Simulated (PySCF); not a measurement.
# Single-point calculation of C7H8OSi

C7H8OSi, SMILES C1=C[C@H]2C=C[Si@H](C=C2)O1, computed with HF/def2-QZVPP, RHF, sfX2C (PySCF 2.14.0).

The geometry comes from this level: GFN2-xTB.

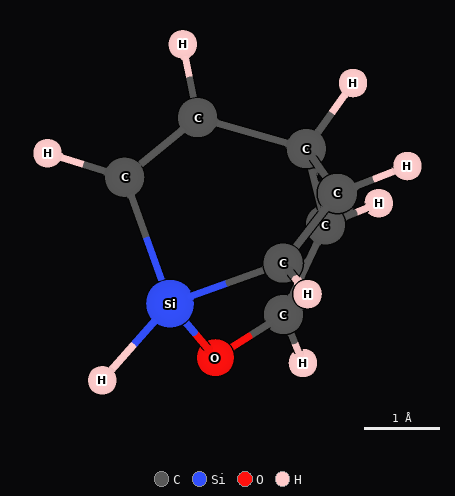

Fig. 1: The structure as given in the input (ball-and-stick view, seen at an oblique angle). Bond lengths as drawn: C–C 1.33 to 1.52 Å, C–H 1.08 to 1.09 Å, C–O 1.35 Å, C–Si 1.88 Å, H–Si 1.45 Å and O–Si 1.65 Å.

Key numbers:

| quantity | value |
| --- | --- |
| outcome | converged |
| total energy | −634.383473 hartree |
| basis functions | 766 |
| HOMO | −8.73 eV |
| LUMO | 2.23 eV |
| dipole moment | 1.33 D |
| hardware | 8 threads of Arm Neoverse V1, 24 GiB of memory available, shared host |
| wall time | 23 s (CPU time 3.7 min) |
| peak memory | 4 GiB |

The input (calc.py):
```python
# C1=C[C@H]2C=C[Si@H](C=C2)O1
import pyscf.grad
from pyscf import gto
from pyscf.pbc.tools.pyscf_ase import PySCF, ase_atoms_to_pyscf
from ase.io import read

atoms = read('mol.xyz')

mol = gto.M(
    atom=ase_atoms_to_pyscf(atoms),
    spin=0,
    basis='def2-qzvpp',
    verbose=4,
    max_memory=9920,
)

calc0 = mol.RHF()
calc0 = calc0.x2c()
calc0 = calc0.density_fit(auxbasis='cc-pvdz-jkfit')
atoms.calc = PySCF(method=calc0)

e_ev = atoms.get_potential_energy()
print('energy %.6f eV' % e_ev)
```

File mol.xyz:
```
17

C     -0.712480    -1.787710     0.000000
C     -1.463190    -0.692980     0.000000
C     -0.974110     0.746540     0.000000
C     -0.182880     0.993460     1.262520
C      1.043590     0.513140     1.431360
Si     1.636060    -0.553320     0.000000
C      1.043590     0.513140    -1.431360
C     -0.182880     0.993460    -1.262520
O      0.632490    -1.869280     0.000000
H     -1.174010    -2.769640     0.000000
H     -2.533590    -0.830010     0.000000
H     -1.852770     1.397450     0.000000
H     -0.688340     1.569390     2.028920
H      1.581610     0.700160     2.348370
H      2.933610    -1.193370     0.000000
H      1.581610     0.700160    -2.348370
H     -0.688340     1.569390    -2.028920
```

Run as:
```bash
OMP_NUM_THREADS=8 python calc.py
```

The program's output:
```
PySCF version 2.14.0

[INPUT] num. atoms = 17
[INPUT] num. electrons = 72
[INPUT] charge = 0
[INPUT] spin (= nelec alpha-beta = 2S) = 0
[INPUT] symmetry False subgroup None
[INPUT] Mole.unit = angstrom
[INPUT] Symbol           X                Y                Z      unit          X                Y                Z       unit  Magmom
[INPUT]  1 C     -0.712480000000  -1.787710000000   0.000000000000 AA   -1.346392069230  -3.378282290146   0.000000000000 Bohr   0.0
[INPUT]  2 C     -1.463190000000  -0.692980000000   0.000000000000 AA   -2.765028368202  -1.309542409801   0.000000000000 Bohr   0.0
[INPUT]  3 C     -0.974110000000   0.746540000000   0.000000000000 AA   -1.840801115200   1.410756141033   0.000000000000 Bohr   0.0
[INPUT]  4 C     -0.182880000000   0.993460000000   1.262520000000 AA   -0.345593113660   1.877367315710   2.385817026786 Bohr   0.0
[INPUT]  5 C      1.043590000000   0.513140000000   1.431360000000 AA    1.972099286335   0.969694063559   2.704878385657 Bohr   0.0
[INPUT]  6 Si     1.636060000000  -0.553320000000   0.000000000000 AA    3.091705323356  -1.045623259244   0.000000000000 Bohr   0.0
[INPUT]  7 C      1.043590000000   0.513140000000  -1.431360000000 AA    1.972099286335   0.969694063559  -2.704878385657 Bohr   0.0
[INPUT]  8 C     -0.182880000000   0.993460000000  -1.262520000000 AA   -0.345593113660   1.877367315710  -2.385817026786 Bohr   0.0
[INPUT]  9 O      0.632490000000  -1.869280000000   0.000000000000 AA    1.195232876526  -3.532427250127   0.000000000000 Bohr   0.0
[INPUT] 10 H     -1.174010000000  -2.769640000000   0.000000000000 AA   -2.218557367501  -5.233861063640   0.000000000000 Bohr   0.0
[INPUT] 11 H     -2.533590000000  -0.830010000000   0.000000000000 AA   -4.787791211937  -1.568491580650   0.000000000000 Bohr   0.0
[INPUT] 12 H     -1.852770000000   1.397450000000   0.000000000000 AA   -3.501227871810   2.640797772773   0.000000000000 Bohr   0.0
[INPUT] 13 H     -0.688340000000   1.569390000000   2.028920000000 AA   -1.300774080583   2.965717282631   3.834103128653 Bohr   0.0
[INPUT] 14 H      1.581610000000   0.700160000000   2.348370000000 AA    2.988809735873   1.323110643375   4.437776139145 Bohr   0.0
[INPUT] 15 H      2.933610000000  -1.193370000000   0.000000000000 AA    5.543719456285  -2.255142465272   0.000000000000 Bohr   0.0
[INPUT] 16 H      1.581610000000   0.700160000000  -2.348370000000 AA    2.988809735873   1.323110643375  -4.437776139145 Bohr   0.0
[INPUT] 17 H     -0.688340000000   1.569390000000  -2.028920000000 AA   -1.300774080583   2.965717282631  -3.834103128653 Bohr   0.0

nuclear repulsion = 520.89273977955
number of shells = 238
number of NR pGTOs = 985
number of NR cGTOs = 766
basis = def2-qzvpp
ecp = {}
Create scanner for <class 'pyscf.df.df_jk.DFsfX2C1eRHF'>
New geometry
   1 C     -0.712480000000  -1.787710000000   0.000000000000 AA   -1.346392069230  -3.378282290146   0.000000000000 Bohr
   2 C     -1.463190000000  -0.692980000000   0.000000000000 AA   -2.765028368202  -1.309542409801   0.000000000000 Bohr
   3 C     -0.974110000000   0.746540000000   0.000000000000 AA   -1.840801115200   1.410756141033   0.000000000000 Bohr
   4 C     -0.182880000000   0.993460000000   1.262520000000 AA   -0.345593113660   1.877367315710   2.385817026786 Bohr
   5 C      1.043590000000   0.513140000000   1.431360000000 AA    1.972099286335   0.969694063559   2.704878385657 Bohr
   6 Si     1.636060000000  -0.553320000000   0.000000000000 AA    3.091705323356  -1.045623259244   0.000000000000 Bohr
   7 C      1.043590000000   0.513140000000  -1.431360000000 AA    1.972099286335   0.969694063559  -2.704878385657 Bohr
   8 C     -0.182880000000   0.993460000000  -1.262520000000 AA   -0.345593113660   1.877367315710  -2.385817026786 Bohr
   9 O      0.632490000000  -1.869280000000   0.000000000000 AA    1.195232876526  -3.532427250127   0.000000000000 Bohr
  10 H     -1.174010000000  -2.769640000000   0.000000000000 AA   -2.218557367501  -5.233861063640   0.000000000000 Bohr
  11 H     -2.533590000000  -0.830010000000   0.000000000000 AA   -4.787791211937  -1.568491580650   0.000000000000 Bohr
  12 H     -1.852770000000   1.397450000000   0.000000000000 AA   -3.501227871810   2.640797772773   0.000000000000 Bohr
  13 H     -0.688340000000   1.569390000000   2.028920000000 AA   -1.300774080583   2.965717282631   3.834103128653 Bohr
  14 H      1.581610000000   0.700160000000   2.348370000000 AA    2.988809735873   1.323110643375   4.437776139145 Bohr
  15 H      2.933610000000  -1.193370000000   0.000000000000 AA    5.543719456285  -2.255142465272   0.000000000000 Bohr
  16 H      1.581610000000   0.700160000000  -2.348370000000 AA    2.988809735873   1.323110643375  -4.437776139145 Bohr
  17 H     -0.688340000000   1.569390000000  -2.028920000000 AA   -1.300774080583   2.965717282631  -3.834103128653 Bohr

******** <class 'pyscf.scf.hf.DFsfX2C1eRHF_Scanner'> ********
method = DFsfX2C1eRHF_Scanner
initial guess = minao
damping factor = 0
level_shift factor = 0
DIIS = <class 'pyscf.scf.diis.CDIIS'>
diis_start_cycle = 1
diis_space = 8
diis_damp = 0
SCF conv_tol = 1e-09
SCF conv_tol_grad = None
SCF max_cycles = 50
direct_scf = False

******** <class 'pyscf.x2c.sfx2c1e.SpinFreeX2CHelper'> ********
approx = 1e
xuncontract = 1
Set gradient conv threshold to 3.16228e-05
Initial guess from minao.
******** <class 'pyscf.df.df.DF'> ********
auxbasis = cc-pvdz-jkfit
init E= -636.868842145938
  HOMO = -0.203615960588985  LUMO = -0.00966902177246825  gap/eV = 5.27757
cycle= 1 E= -634.243448635241  delta_E= 2.63  |g|= 0.675  |ddm|= 2.76
  HOMO = -0.330722847054599  LUMO = 0.0656623214311518  gap/eV = 10.78619
cycle= 2 E= -634.354833835182  delta_E= -0.111  |g|= 0.359  |ddm|= 0.624
  HOMO = -0.319662186532356  LUMO = 0.0779110755966179  gap/eV = 10.81852
cycle= 3 E= -634.379589074703  delta_E= -0.0248  |g|= 0.115  |ddm|= 0.232
  HOMO = -0.320107193731027  LUMO = 0.0824921504612234  gap/eV = 10.95529
cycle= 4 E= -634.383303384525  delta_E= -0.00371  |g|= 0.022  |ddm|= 0.107
  HOMO = -0.320752248572038  LUMO = 0.0823676523907118  gap/eV = 10.96945
cycle= 5 E= -634.383450070241  delta_E= -0.000147  |g|= 0.00663  |ddm|= 0.0232
  HOMO = -0.320947858912442  LUMO = 0.0821098818236189  gap/eV = 10.96776
cycle= 6 E= -634.383469260444  delta_E= -1.92e-05  |g|= 0.00209  |ddm|= 0.00811
  HOMO = -0.320901815830775  LUMO = 0.0821261543432148  gap/eV = 10.96695
cycle= 7 E= -634.383472072687  delta_E= -2.81e-06  |g|= 0.000721  |ddm|= 0.00364
  HOMO = -0.320931746113089  LUMO = 0.0821310560010303  gap/eV = 10.96790
cycle= 8 E= -634.383472496742  delta_E= -4.24e-07  |g|= 0.000358  |ddm|= 0.00113
  HOMO = -0.320924324845437  LUMO = 0.0821203688819381  gap/eV = 10.96740
cycle= 9 E= -634.383472588627  delta_E= -9.19e-08  |g|= 0.000118  |ddm|= 0.000533
  HOMO = -0.32092851289253  LUMO = 0.0821149709785161  gap/eV = 10.96737
cycle= 10 E= -634.383472605428  delta_E= -1.68e-08  |g|= 6.25e-05  |ddm|= 0.000227
  HOMO = -0.320926224460287  LUMO = 0.082114631916518  gap/eV = 10.96730
cycle= 11 E= -634.383472608411  delta_E= -2.98e-09  |g|= 1.7e-05  |ddm|= 0.000108
  HOMO = -0.320926203347388  LUMO = 0.0821138849024123  gap/eV = 10.96728
cycle= 12 E= -634.383472608652  delta_E= -2.41e-10  |g|= 5.18e-06  |ddm|= 3.67e-05
  HOMO = -0.320926420925476  LUMO = 0.0821138890469151  gap/eV = 10.96729
```

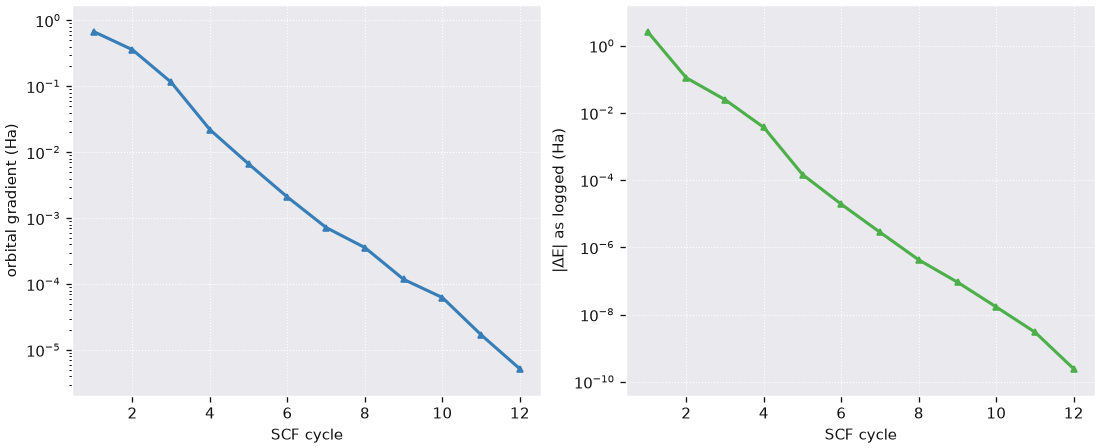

Fig. 2: Convergence of the self-consistent field: orbital gradient and size of the energy change against the SCF cycle. The residual falls at every step.

```
Extra cycle  E= -634.383472608666  delta_E= -1.34e-11  |g|= 2.31e-06  |ddm|= 7.91e-06
converged SCF energy = -634.383472608666
energy -17262.453558 eV
```

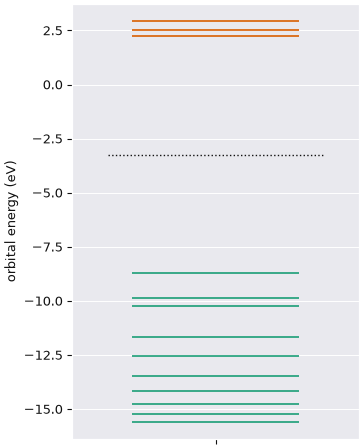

Fig. 3: Orbital energies near the frontier; the dotted line parts filled from empty levels, and levels within 0.02 eV of each other stand side by side. Highest filled −8.73 eV, lowest empty 2.23 eV, 10.96 eV apart.
